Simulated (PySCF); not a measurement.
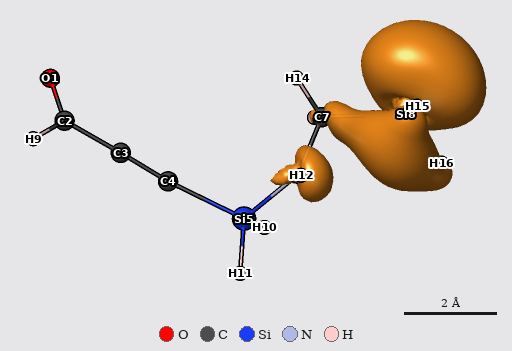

The picture shows: C4H8NOSi2 (doublet). Isosurface of the spin density (α minus β) at +0.015 e/Å³ (orange), seen across its widest extent.

Geometry: GFN2-xTB.

Computed with UKS B3LYP, pcH-1 on C H N O Si, non-relativistic, mean-field spin-orbit, GIAO (PySCF 2.14.0, density-fitted response routines).

```json
{"atom": "O", "x (Å)": "3.0596", "y (Å)": "-1.0444", "z (Å)": "3.4818"}
{"atom": "C", "x (Å)": "3.2972", "y (Å)": "-0.8255", "z (Å)": "2.3174"}
{"atom": "C", "x (Å)": "2.3713", "y (Å)": "-0.9161", "z (Å)": "1.2430"}
{"atom": "C", "x (Å)": "1.5986", "y (Å)": "-1.0138", "z (Å)": "0.3126"}
{"atom": "Si", "x (Å)": "0.3502", "y (Å)": "-0.9851", "z (Å)": "-1.0630"}
{"atom": "N", "x (Å)": "-0.6622", "y (Å)": "0.4066", "z (Å)": "-1.0093"}
{"atom": "C", "x (Å)": "-1.6469", "y (Å)": "0.6735", "z (Å)": "0.0249"}
{"atom": "Si", "x (Å)": "-3.1400", "y (Å)": "1.4942", "z (Å)": "-0.8147"}
{"atom": "H", "x (Å)": "4.3091", "y (Å)": "-0.5154", "z (Å)": "1.9790"}
{"atom": "H", "x (Å)": "-0.5282", "y (Å)": "-2.1447", "z (Å)": "-0.9012"}
{"atom": "H", "x (Å)": "1.0559", "y (Å)": "-0.8905", "z (Å)": "-2.3393"}
{"atom": "H", "x (Å)": "-0.3161", "y (Å)": "1.2581", "z (Å)": "-1.4242"}
{"atom": "H", "x (Å)": "-1.9195", "y (Å)": "-0.2782", "z (Å)": "0.4810"}
{"atom": "H", "x (Å)": "-1.2249", "y (Å)": "1.2973", "z (Å)": "0.8222"}
{"atom": "H", "x (Å)": "-2.8404", "y (Å)": "2.8384", "z (Å)": "-1.2997"}
{"atom": "H", "x (Å)": "-3.7713", "y (Å)": "0.6545", "z (Å)": "-1.8220"}
```

**Which atoms carry the spin?**

The unpaired spin (1 electron) lies mostly on Si8 (about 0.8), in electrons by Hirshfeld's partition.

The PySCF run behind this (16 atoms in its input) needed 2.2 min of wall time on one thread of Arm Neoverse V2, with a peak memory of 0.97 GiB. The host was shared with other jobs, which can slow a run.
